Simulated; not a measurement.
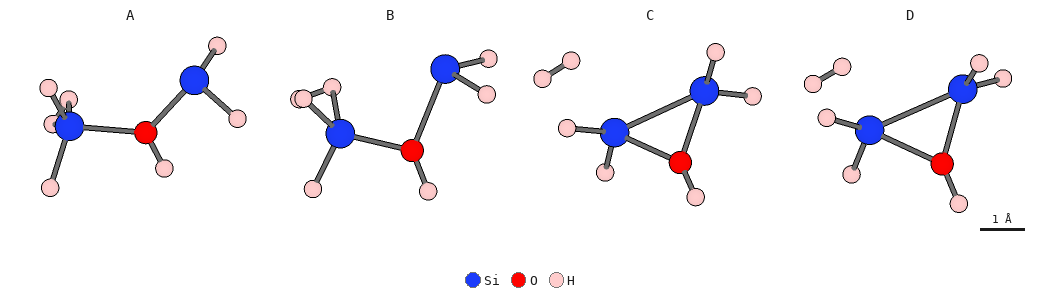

4 geometries from one relaxation of Si$_{2}$H$_{7}$O (charge +1), in shuffled order. A ball-and-stick model, seen at a tilt.

These are results of RKS PBE-D4/def2-SVP, not measurements. (force threshold 0.03 eV/Å; at most 250 steps)

Q: Order the frames from highest to lowest energy.

A: A, B, D, C. They are steps 0, 5, 10, 20, at +5.407 eV, +2.162 eV, +0.295 eV relative to the last. An H atom moves most after the best rigid fit: 1.80 Å. By element the largest moves are H 1.80 Å, O 0.96 Å, Si 0.78 Å. Some distances before and after: Si–Si 3.248 → 2.288 Å, H–Si 1.420 → 2.345 Å, H–Si 1.472 → 2.270 Å, H–H 0.668 → 0.778 Å. Bonds break: H–Si (1.42 → 2.35 Å), H–Si (1.47 → 2.27 Å). Among the angles between lasting bonds that change: Si–O–Si 130.0° → 76.6°, Si–O–H 114.9° → 143.8°, Si–O–H 114.9° → 139.5°. Among other motions, torsion angles change about O–Si by about 90°, O–Si by about 30°. The energy falls by 5.407 eV in 18 accepted moves (20 points after the start). The largest force component goes from 7.4 to 0.0062 eV/Å. The line search rejected the trial steps at points 15, 18 of the run, counted from 0. The forces were under the threshold at step 17 (counted from 0), but the run went on from there. The run took 31 s on 2 threads of Arm Neoverse V1 (shared host).
